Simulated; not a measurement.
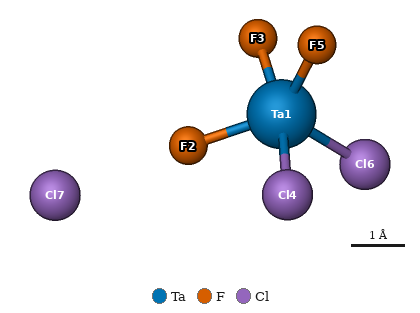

**Figure 1.** The starting structure (ball-and-stick view, seen at a tilt; atoms are numbered from 1 in the order of the input). Sticks mark near contacts.

Molecular dynamics of TaCl$_{3}$F$_{3}$ (part 1 of 3)

System: TaCl$_{3}$F$_{3}$, multiplicity 2.
Method: UKS PBE/def2-SVP.

It belongs to a series of runs on one base structure; here: dynamics from the highest image of the converged band. Figures and captions count atoms from 1; the log counts them from 0 in places.

Input file
```yaml
crystal:
  periodic: [false, false, false]
  atoms:
    - { symbol: Ta, position_ang: [-0.087032, -0.010169, -0.011726] }
    - { symbol: F, position_ang: [1.792516, -0.00781, -0.105822] }
    - { symbol: F, position_ang: [0.154178, 0.138849, 1.86147] }
    - { symbol: Cl, position_ang: [-0.1062, 0.349093, -2.32318] }
    - { symbol: F, position_ang: [-1.303568, 1.402766, 0.160721] }
    - { symbol: Cl, position_ang: [-1.047835, -2.079491, 0.007691] }
    - { symbol: Cl, position_ang: [4.557943, -0.260838, -0.129153] }
magnetization:
  spin_polarized: true
  initial_magnetization: 1
basis:
  gaussian: { orbitals: def2-SVP }
hamiltonian:
  xc: pbe
md:
  timestep: 0.5
  n_steps: 114
  ensemble: nve
  temperature: 100.0
  initial_velocities: maxwell_boltzmann
  seed: 11368
```

Command:
```bash
dft run input.yaml --threads 4 --pin off --max-ram 5120MiB --backend cpu --events-out ev --progress --plain --runs-dir out
```

Output
```
Engine: dft, aarch64-unknown-linux-gnu
Functional definition: PBE
  parameter kappa = 0.804
  parameter beta = 0.06672455060314922
  exchange = pbe_x(kappa = kappa, mu = beta*pi^2/3)
  correlation = pbe_c(beta = beta)
1333 factors; their error is unknown
mean field evaluation 1: about -47231.2157 eV, gradient 4.3e1 eV
mean field evaluation 2: about -47071.5351 eV, gradient 2.1e2 eV
mean field evaluation 4: about -47235.7551 eV, gradient 2.2e1 eV
mean field evaluation 8: about -47237.4941 eV, gradient 3.2e-1 eV
mean field evaluation 16: about -47237.4120 eV, gradient 7.0e-4 eV
mean field evaluation 32: about -47237.4120 eV, gradient 1.9e-5 eV
mean field evaluation 64: about -47237.3960 eV, gradient 1.1e0 eV
mean field -47237.41202762 eV, -1735.9428733473 hartree, gradient 2.8e-6 eV, S^2 0.751540; 8 other end points of the search recorded, 0 dependent functions left out
the calculation of the forces begins
reference -47237.41209092 eV, -1735.9428756735 hartree; 46, 45 occupied and 82, 83 virtual orbitals, 1333 factors
md step     0: t =     0.00 fs  T =   100.0 K  F+E_penalty+E_count = -47237.41202762 eV  E_kin = 0.064630 eV  conserved = -47237.34739762 eV  (199 SCF iters)
these checks for a lower state are left out or cut short: starts, cluster_reference, orbital_swaps, neighbouring_geometries, increment
1333 factors; their error is unknown
mean field -47237.41200737 eV, -1735.9428726030 hartree, gradient 9.4e-6 eV, S^2 0.751540; 0 other end points of the search recorded, 0 dependent functions left out
the calculation of the forces begins
reference -47237.41207067 eV, -1735.9428749292 hartree; 46, 45 occupied and 82, 83 virtual orbitals, 1333 factors
md step     1: t =     0.50 fs  T =   100.0 K  F+E_penalty+E_count = -47237.41200737 eV  E_kin = 0.064609 eV  conserved = -47237.34739794 eV  (67 SCF iters)
[... from here on the SCF iterations and repeated set-up lines of each step are left out, up to the last step ...]
md step     2: t =     1.00 fs  T =    99.9 K  F+E_penalty+E_count = -47237.41195862 eV  E_kin = 0.064561 eV  conserved = -47237.34739791 eV  (67 SCF iters)
md step     3: t =     1.50 fs  T =    99.8 K  F+E_penalty+E_count = -47237.41188215 eV  E_kin = 0.064484 eV  conserved = -47237.34739787 eV  (67 SCF iters)
md step     4: t =     2.00 fs  T =    99.6 K  F+E_penalty+E_count = -47237.41177864 eV  E_kin = 0.064381 eV  conserved = -47237.34739781 eV  (74 SCF iters)
md step     5: t =     2.50 fs  T =    99.4 K  F+E_penalty+E_count = -47237.41164896 eV  E_kin = 0.064251 eV  conserved = -47237.34739775 eV  (73 SCF iters)
md step     6: t =     3.00 fs  T =    99.2 K  F+E_penalty+E_count = -47237.41149421 eV  E_kin = 0.064097 eV  conserved = -47237.34739766 eV  (74 SCF iters)
md step     7: t =     3.50 fs  T =    98.9 K  F+E_penalty+E_count = -47237.41131566 eV  E_kin = 0.063918 eV  conserved = -47237.34739757 eV  (73 SCF iters)
md step     8: t =     4.00 fs  T =    98.6 K  F+E_penalty+E_count = -47237.41111475 eV  E_kin = 0.063717 eV  conserved = -47237.34739747 eV  (74 SCF iters)
md step     9: t =     4.50 fs  T =    98.2 K  F+E_penalty+E_count = -47237.41089306 eV  E_kin = 0.063496 eV  conserved = -47237.34739736 eV  (74 SCF iters)
md step    10: t =     5.00 fs  T =    97.9 K  F+E_penalty+E_count = -47237.41065232 eV  E_kin = 0.063255 eV  conserved = -47237.34739725 eV  (74 SCF iters)
md step    11: t =     5.50 fs  T =    97.5 K  F+E_penalty+E_count = -47237.41039433 eV  E_kin = 0.062997 eV  conserved = -47237.34739713 eV  (74 SCF iters)
md step    12: t =     6.00 fs  T =    97.1 K  F+E_penalty+E_count = -47237.41012097 eV  E_kin = 0.062724 eV  conserved = -47237.34739701 eV  (74 SCF iters)
md step    13: t =     6.50 fs  T =    96.6 K  F+E_penalty+E_count = -47237.40983417 eV  E_kin = 0.062437 eV  conserved = -47237.34739689 eV  (74 SCF iters)
md step    14: t =     7.00 fs  T =    96.1 K  F+E_penalty+E_count = -47237.40953587 eV  E_kin = 0.062139 eV  conserved = -47237.34739677 eV  (76 SCF iters)
md step    15: t =     7.50 fs  T =    95.7 K  F+E_penalty+E_count = -47237.40922799 eV  E_kin = 0.061831 eV  conserved = -47237.34739665 eV  (76 SCF iters)
md step    16: t =     8.00 fs  T =    95.2 K  F+E_penalty+E_count = -47237.40891241 eV  E_kin = 0.061516 eV  conserved = -47237.34739653 eV  (76 SCF iters)
md step    17: t =     8.50 fs  T =    94.7 K  F+E_penalty+E_count = -47237.40859095 eV  E_kin = 0.061195 eV  conserved = -47237.34739643 eV  (75 SCF iters)
md step    18: t =     9.00 fs  T =    94.2 K  F+E_penalty+E_count = -47237.40826533 eV  E_kin = 0.060869 eV  conserved = -47237.34739633 eV  (76 SCF iters)
md step    19: t =     9.50 fs  T =    93.7 K  F+E_penalty+E_count = -47237.40793713 eV  E_kin = 0.060541 eV  conserved = -47237.34739623 eV  (75 SCF iters)
md step    20: t =    10.00 fs  T =    93.2 K  F+E_penalty+E_count = -47237.40760783 eV  E_kin = 0.060212 eV  conserved = -47237.34739615 eV  (75 SCF iters)
md step    21: t =    10.50 fs  T =    92.7 K  F+E_penalty+E_count = -47237.40727871 eV  E_kin = 0.059883 eV  conserved = -47237.34739608 eV  (51 SCF iters)
md step    22: t =    11.00 fs  T =    92.1 K  F+E_penalty+E_count = -47237.40695089 eV  E_kin = 0.059555 eV  conserved = -47237.34739602 eV  (52 SCF iters)
md step    23: t =    11.50 fs  T =    91.6 K  F+E_penalty+E_count = -47237.40662532 eV  E_kin = 0.059229 eV  conserved = -47237.34739598 eV  (51 SCF iters)
md step    24: t =    12.00 fs  T =    91.1 K  F+E_penalty+E_count = -47237.40630273 eV  E_kin = 0.058907 eV  conserved = -47237.34739594 eV  (52 SCF iters)
md step    25: t =    12.50 fs  T =    90.7 K  F+E_penalty+E_count = -47237.40598365 eV  E_kin = 0.058588 eV  conserved = -47237.34739591 eV  (51 SCF iters)
md step    26: t =    13.00 fs  T =    90.2 K  F+E_penalty+E_count = -47237.40566844 eV  E_kin = 0.058273 eV  conserved = -47237.34739590 eV  (51 SCF iters)
md step    27: t =    13.50 fs  T =    89.7 K  F+E_penalty+E_count = -47237.40535723 eV  E_kin = 0.057961 eV  conserved = -47237.34739591 eV  (51 SCF iters)
md step    28: t =    14.00 fs  T =    89.2 K  F+E_penalty+E_count = -47237.40504999 eV  E_kin = 0.057654 eV  conserved = -47237.34739592 eV  (51 SCF iters)
md step    29: t =    14.50 fs  T =    88.7 K  F+E_penalty+E_count = -47237.40474649 eV  E_kin = 0.057351 eV  conserved = -47237.34739594 eV  (52 SCF iters)
md step    30: t =    15.00 fs  T =    88.3 K  F+E_penalty+E_count = -47237.40444635 eV  E_kin = 0.057050 eV  conserved = -47237.34739597 eV  (51 SCF iters)
md step    31: t =    15.50 fs  T =    87.8 K  F+E_penalty+E_count = -47237.40414903 eV  E_kin = 0.056753 eV  conserved = -47237.34739601 eV  (75 SCF iters)
md step    32: t =    16.00 fs  T =    87.4 K  F+E_penalty+E_count = -47237.40385389 eV  E_kin = 0.056458 eV  conserved = -47237.34739606 eV  (75 SCF iters)
md step    33: t =    16.50 fs  T =    86.9 K  F+E_penalty+E_count = -47237.40356015 eV  E_kin = 0.056164 eV  conserved = -47237.34739611 eV  (75 SCF iters)
md step    34: t =    17.00 fs  T =    86.4 K  F+E_penalty+E_count = -47237.40326699 eV  E_kin = 0.055871 eV  conserved = -47237.34739617 eV  (75 SCF iters)
md step    35: t =    17.50 fs  T =    86.0 K  F+E_penalty+E_count = -47237.40297351 eV  E_kin = 0.055577 eV  conserved = -47237.34739623 eV  (74 SCF iters)
md step    36: t =    18.00 fs  T =    85.5 K  F+E_penalty+E_count = -47237.40267879 eV  E_kin = 0.055283 eV  conserved = -47237.34739628 eV  (74 SCF iters)
md step    37: t =    18.50 fs  T =    85.1 K  F+E_penalty+E_count = -47237.40238193 eV  E_kin = 0.054986 eV  conserved = -47237.34739636 eV  (75 SCF iters)
md step    38: t =    19.00 fs  T =    84.6 K  F+E_penalty+E_count = -47237.40208201 eV  E_kin = 0.054686 eV  conserved = -47237.34739641 eV  (74 SCF iters)
md step    39: t =    19.50 fs  T =    84.1 K  F+E_penalty+E_count = -47237.40177818 eV  E_kin = 0.054382 eV  conserved = -47237.34739646 eV  (74 SCF iters)
md step    40: t =    20.00 fs  T =    83.7 K  F+E_penalty+E_count = -47237.40146970 eV  E_kin = 0.054073 eV  conserved = -47237.34739650 eV  (74 SCF iters)
md step    41: t =    20.50 fs  T =    83.2 K  F+E_penalty+E_count = -47237.40115588 eV  E_kin = 0.053759 eV  conserved = -47237.34739653 eV  (75 SCF iters)
md step    42: t =    21.00 fs  T =    82.7 K  F+E_penalty+E_count = -47237.40083618 eV  E_kin = 0.053440 eV  conserved = -47237.34739656 eV  (75 SCF iters)
md step    43: t =    21.50 fs  T =    82.2 K  F+E_penalty+E_count = -47237.40051018 eV  E_kin = 0.053114 eV  conserved = -47237.34739658 eV  (76 SCF iters)
md step    44: t =    22.00 fs  T =    81.7 K  F+E_penalty+E_count = -47237.40017761 eV  E_kin = 0.052781 eV  conserved = -47237.34739658 eV  (75 SCF iters)
md step    45: t =    22.50 fs  T =    81.1 K  F+E_penalty+E_count = -47237.39983839 eV  E_kin = 0.052442 eV  conserved = -47237.34739658 eV  (75 SCF iters)
md step    46: t =    23.00 fs  T =    80.6 K  F+E_penalty+E_count = -47237.39949257 eV  E_kin = 0.052096 eV  conserved = -47237.34739656 eV  (75 SCF iters)
md step    47: t =    23.50 fs  T =    80.1 K  F+E_penalty+E_count = -47237.39914041 eV  E_kin = 0.051744 eV  conserved = -47237.34739653 eV  (75 SCF iters)
md step    48: t =    24.00 fs  T =    79.5 K  F+E_penalty+E_count = -47237.39878234 eV  E_kin = 0.051386 eV  conserved = -47237.34739650 eV  (75 SCF iters)
md step    49: t =    24.50 fs  T =    78.9 K  F+E_penalty+E_count = -47237.39841897 eV  E_kin = 0.051023 eV  conserved = -47237.34739645 eV  (74 SCF iters)
md step    50: t =    25.00 fs  T =    78.4 K  F+E_penalty+E_count = -47237.39805109 eV  E_kin = 0.050655 eV  conserved = -47237.34739638 eV  (75 SCF iters)
md step    51: t =    25.50 fs  T =    77.8 K  F+E_penalty+E_count = -47237.39767965 eV  E_kin = 0.050283 eV  conserved = -47237.34739631 eV  (75 SCF iters)
md step    52: t =    26.00 fs  T =    77.2 K  F+E_penalty+E_count = -47237.39730576 eV  E_kin = 0.049910 eV  conserved = -47237.34739623 eV  (75 SCF iters)
md step    53: t =    26.50 fs  T =    76.6 K  F+E_penalty+E_count = -47237.39693068 eV  E_kin = 0.049535 eV  conserved = -47237.34739615 eV  (75 SCF iters)
md step    54: t =    27.00 fs  T =    76.1 K  F+E_penalty+E_count = -47237.39655577 eV  E_kin = 0.049160 eV  conserved = -47237.34739605 eV  (74 SCF iters)
md step    55: t =    27.50 fs  T =    75.5 K  F+E_penalty+E_count = -47237.39618255 eV  E_kin = 0.048787 eV  conserved = -47237.34739595 eV  (219 SCF iters)
md step    56: t =    28.00 fs  T =    74.9 K  F+E_penalty+E_count = -47237.39581259 eV  E_kin = 0.048417 eV  conserved = -47237.34739585 eV  (74 SCF iters)
md step    57: t =    28.50 fs  T =    74.3 K  F+E_penalty+E_count = -47237.39544752 eV  E_kin = 0.048052 eV  conserved = -47237.34739575 eV  (74 SCF iters)
md step    58: t =    29.00 fs  T =    73.8 K  F+E_penalty+E_count = -47237.39508906 eV  E_kin = 0.047693 eV  conserved = -47237.34739564 eV  (75 SCF iters)
md step    59: t =    29.50 fs  T =    73.3 K  F+E_penalty+E_count = -47237.39473890 eV  E_kin = 0.047343 eV  conserved = -47237.34739553 eV  (74 SCF iters)
md step    60: t =    30.00 fs  T =    72.7 K  F+E_penalty+E_count = -47237.39439877 eV  E_kin = 0.047003 eV  conserved = -47237.34739543 eV  (74 SCF iters)
md step    61: t =    30.50 fs  T =    72.2 K  F+E_penalty+E_count = -47237.39407035 eV  E_kin = 0.046675 eV  conserved = -47237.34739532 eV  (75 SCF iters)
md step    62: t =    31.00 fs  T =    71.7 K  F+E_penalty+E_count = -47237.39375526 eV  E_kin = 0.046360 eV  conserved = -47237.34739523 eV  (76 SCF iters)
md step    63: t =    31.50 fs  T =    71.3 K  F+E_penalty+E_count = -47237.39345508 eV  E_kin = 0.046060 eV  conserved = -47237.34739514 eV  (76 SCF iters)
md step    64: t =    32.00 fs  T =    70.8 K  F+E_penalty+E_count = -47237.39317092 eV  E_kin = 0.045776 eV  conserved = -47237.34739472 eV  (62 SCF iters)
md step    65: t =    32.50 fs  T =    70.4 K  F+E_penalty+E_count = -47237.39290480 eV  E_kin = 0.045510 eV  conserved = -47237.34739464 eV  (62 SCF iters)
md step    66: t =    33.00 fs  T =    70.0 K  F+E_penalty+E_count = -47237.39265760 eV  E_kin = 0.045263 eV  conserved = -47237.34739458 eV  (95 SCF iters)
md step    67: t =    33.50 fs  T =    69.7 K  F+E_penalty+E_count = -47237.39243036 eV  E_kin = 0.045036 eV  conserved = -47237.34739452 eV  (62 SCF iters)
md step    68: t =    34.00 fs  T =    69.4 K  F+E_penalty+E_count = -47237.39222397 eV  E_kin = 0.044829 eV  conserved = -47237.34739448 eV  (63 SCF iters)
md step    69: t =    34.50 fs  T =    69.1 K  F+E_penalty+E_count = -47237.39203912 eV  E_kin = 0.044645 eV  conserved = -47237.34739445 eV  (62 SCF iters)
md step    70: t =    35.00 fs  T =    68.8 K  F+E_penalty+E_count = -47237.39187633 eV  E_kin = 0.044482 eV  conserved = -47237.34739443 eV  (62 SCF iters)
md step    71: t =    35.50 fs  T =    68.6 K  F+E_penalty+E_count = -47237.39173590 eV  E_kin = 0.044341 eV  conserved = -47237.34739442 eV  (63 SCF iters)
md step    72: t =    36.00 fs  T =    68.4 K  F+E_penalty+E_count = -47237.39161793 eV  E_kin = 0.044223 eV  conserved = -47237.34739443 eV  (63 SCF iters)
md step    73: t =    36.50 fs  T =    68.3 K  F+E_penalty+E_count = -47237.39152231 eV  E_kin = 0.044128 eV  conserved = -47237.34739445 eV  (62 SCF iters)
md step    74: t =    37.00 fs  T =    68.2 K  F+E_penalty+E_count = -47237.39144874 eV  E_kin = 0.044054 eV  conserved = -47237.34739451 eV  (63 SCF iters)
md step    75: t =    37.50 fs  T =    68.1 K  F+E_penalty+E_count = -47237.39139667 eV  E_kin = 0.044002 eV  conserved = -47237.34739455 eV  (62 SCF iters)
md step    76: t =    38.00 fs  T =    68.0 K  F+E_penalty+E_count = -47237.39136539 eV  E_kin = 0.043971 eV  conserved = -47237.34739461 eV  (62 SCF iters)
md step    77: t =    38.50 fs  T =    68.0 K  F+E_penalty+E_count = -47237.39135400 eV  E_kin = 0.043959 eV  conserved = -47237.34739468 eV  (61 SCF iters)
md step    78: t =    39.00 fs  T =    68.0 K  F+E_penalty+E_count = -47237.39136142 eV  E_kin = 0.043967 eV  conserved = -47237.34739476 eV  (66 SCF iters)
md step    79: t =    39.50 fs  T =    68.1 K  F+E_penalty+E_count = -47237.39138642 eV  E_kin = 0.043992 eV  conserved = -47237.34739484 eV  (65 SCF iters)
md step    80: t =    40.00 fs  T =    68.1 K  F+E_penalty+E_count = -47237.39142760 eV  E_kin = 0.044033 eV  conserved = -47237.34739494 eV  (65 SCF iters)
md step    81: t =    40.50 fs  T =    68.2 K  F+E_penalty+E_count = -47237.39148322 eV  E_kin = 0.044088 eV  conserved = -47237.34739481 eV  (65 SCF iters)
md step    82: t =    41.00 fs  T =    68.3 K  F+E_penalty+E_count = -47237.39155213 eV  E_kin = 0.044157 eV  conserved = -47237.34739491 eV  (65 SCF iters)
md step    83: t =    41.50 fs  T =    68.4 K  F+E_penalty+E_count = -47237.39163239 eV  E_kin = 0.044237 eV  conserved = -47237.34739502 eV  (65 SCF iters)
md step    84: t =    42.00 fs  T =    68.6 K  F+E_penalty+E_count = -47237.39172227 eV  E_kin = 0.044327 eV  conserved = -47237.34739513 eV  (66 SCF iters)
md step    85: t =    42.50 fs  T =    68.7 K  F+E_penalty+E_count = -47237.39181995 eV  E_kin = 0.044425 eV  conserved = -47237.34739525 eV  (65 SCF iters)
md step    86: t =    43.00 fs  T =    68.9 K  F+E_penalty+E_count = -47237.39192364 eV  E_kin = 0.044528 eV  conserved = -47237.34739536 eV  (65 SCF iters)
md step    87: t =    43.50 fs  T =    69.1 K  F+E_penalty+E_count = -47237.39203156 eV  E_kin = 0.044636 eV  conserved = -47237.34739547 eV  (66 SCF iters)
md step    88: t =    44.00 fs  T =    69.2 K  F+E_penalty+E_count = -47237.39214196 eV  E_kin = 0.044746 eV  conserved = -47237.34739557 eV  (65 SCF iters)
md step    89: t =    44.50 fs  T =    69.4 K  F+E_penalty+E_count = -47237.39225316 eV  E_kin = 0.044857 eV  conserved = -47237.34739567 eV  (65 SCF iters)
md step    90: t =    45.00 fs  T =    69.6 K  F+E_penalty+E_count = -47237.39236358 eV  E_kin = 0.044968 eV  conserved = -47237.34739577 eV  (65 SCF iters)
md step    91: t =    45.50 fs  T =    69.7 K  F+E_penalty+E_count = -47237.39247173 eV  E_kin = 0.045076 eV  conserved = -47237.34739585 eV  (66 SCF iters)
md step    92: t =    46.00 fs  T =    69.9 K  F+E_penalty+E_count = -47237.39257627 eV  E_kin = 0.045180 eV  conserved = -47237.34739593 eV  (65 SCF iters)
md step    93: t =    46.50 fs  T =    70.1 K  F+E_penalty+E_count = -47237.39267598 eV  E_kin = 0.045280 eV  conserved = -47237.34739599 eV  (62 SCF iters)
md step    94: t =    47.00 fs  T =    70.2 K  F+E_penalty+E_count = -47237.39276983 eV  E_kin = 0.045374 eV  conserved = -47237.34739602 eV  (66 SCF iters)
md step    95: t =    47.50 fs  T =    70.3 K  F+E_penalty+E_count = -47237.39285699 eV  E_kin = 0.045461 eV  conserved = -47237.34739607 eV  (62 SCF iters)
md step    96: t =    48.00 fs  T =    70.5 K  F+E_penalty+E_count = -47237.39293676 eV  E_kin = 0.045541 eV  conserved = -47237.34739610 eV  (62 SCF iters)
md step    97: t =    48.50 fs  T =    70.6 K  F+E_penalty+E_count = -47237.39300867 eV  E_kin = 0.045613 eV  conserved = -47237.34739612 eV  (64 SCF iters)
md step    98: t =    49.00 fs  T =    70.7 K  F+E_penalty+E_count = -47237.39307245 eV  E_kin = 0.045676 eV  conserved = -47237.34739612 eV  (65 SCF iters)
md step    99: t =    49.50 fs  T =    70.8 K  F+E_penalty+E_count = -47237.39312800 eV  E_kin = 0.045732 eV  conserved = -47237.34739611 eV  (66 SCF iters)
md step   100: t =    50.00 fs  T =    70.8 K  F+E_penalty+E_count = -47237.39317543 eV  E_kin = 0.045779 eV  conserved = -47237.34739609 eV  (71 SCF iters)
md step   101: t =    50.50 fs  T =    70.9 K  F+E_penalty+E_count = -47237.39321505 eV  E_kin = 0.045819 eV  conserved = -47237.34739606 eV  (65 SCF iters)
md step   102: t =    51.00 fs  T =    70.9 K  F+E_penalty+E_count = -47237.39324734 eV  E_kin = 0.045851 eV  conserved = -47237.34739602 eV  (66 SCF iters)
md step   103: t =    51.50 fs  T =    71.0 K  F+E_penalty+E_count = -47237.39327292 eV  E_kin = 0.045877 eV  conserved = -47237.34739597 eV  (98 SCF iters)
md step   104: t =    52.00 fs  T =    71.0 K  F+E_penalty+E_count = -47237.39329257 eV  E_kin = 0.045897 eV  conserved = -47237.34739591 eV  (98 SCF iters)
md step   105: t =    52.50 fs  T =    71.0 K  F+E_penalty+E_count = -47237.39330720 eV  E_kin = 0.045911 eV  conserved = -47237.34739585 eV  (99 SCF iters)
md step   106: t =    53.00 fs  T =    71.1 K  F+E_penalty+E_count = -47237.39331782 eV  E_kin = 0.045922 eV  conserved = -47237.34739579 eV  (97 SCF iters)
md step   107: t =    53.50 fs  T =    71.1 K  F+E_penalty+E_count = -47237.39332550 eV  E_kin = 0.045930 eV  conserved = -47237.34739572 eV  (97 SCF iters)
md step   108: t =    54.00 fs  T =    71.1 K  F+E_penalty+E_count = -47237.39333140 eV  E_kin = 0.045936 eV  conserved = -47237.34739565 eV  (116 SCF iters)
md step   109: t =    54.50 fs  T =    71.1 K  F+E_penalty+E_count = -47237.39333668 eV  E_kin = 0.045941 eV  conserved = -47237.34739557 eV  (117 SCF iters)
md step   110: t =    55.00 fs  T =    71.1 K  F+E_penalty+E_count = -47237.39334249 eV  E_kin = 0.045947 eV  conserved = -47237.34739550 eV  (118 SCF iters)
md step   111: t =    55.50 fs  T =    71.1 K  F+E_penalty+E_count = -47237.39334996 eV  E_kin = 0.045955 eV  conserved = -47237.34739544 eV  (116 SCF iters)
md step   112: t =    56.00 fs  T =    71.1 K  F+E_penalty+E_count = -47237.39336018 eV  E_kin = 0.045965 eV  conserved = -47237.34739537 eV  (117 SCF iters)
md step   113: t =    56.50 fs  T =    71.1 K  F+E_penalty+E_count = -47237.39337412 eV  E_kin = 0.045979 eV  conserved = -47237.34739532 eV  (113 SCF iters)
these checks for a lower state are left out or cut short: starts, cluster_reference, orbital_swaps, neighbouring_geometries, increment
1333 factors; their error is unknown
mean field evaluation 1760: about -47237.3934 eV, gradient 7.4e-6 eV
mean field -47237.39339266 eV, -1735.9421885251 hartree, gradient 1.3e-7 eV, S^2 0.751557; 0 other end points of the search recorded, 0 dependent functions left out
the calculation of the forces begins
reference -47237.39345630 eV, -1735.9421908639 hartree; 46, 45 occupied and 82, 83 virtual orbitals, 1333 factors
1333 factors; their error is unknown
mean field evaluation 1792: about -47237.3934 eV, gradient 1.9e-4 eV
mean field evaluation 1824: about -47237.3338 eV, gradient 9.4e-2 eV
mean field -47237.39339266 eV, -1735.9421885251 hartree, gradient 1.3e-7 eV, S^2 0.751557; 9 other end points of the search recorded, 0 dependent functions left out
the calculation of the forces begins
reference -47237.39345630 eV, -1735.9421908639 hartree; 46, 45 occupied and 82, 83 virtual orbitals, 1333 factors
md step   114: t =    57.00 fs  T =    71.2 K  F+E_penalty+E_count = -47237.39339266 eV  E_kin = 0.045997 eV  conserved = -47237.34739527 eV  (223 SCF iters)
```

The PBE/def2-SVP dynamics run behind this (7 atoms in its input) needed 19 min (wall time) on 4 threads of Arm Neoverse V1, with a peak memory of 0.37 GiB. The host was shared with other jobs. The program was a development build.
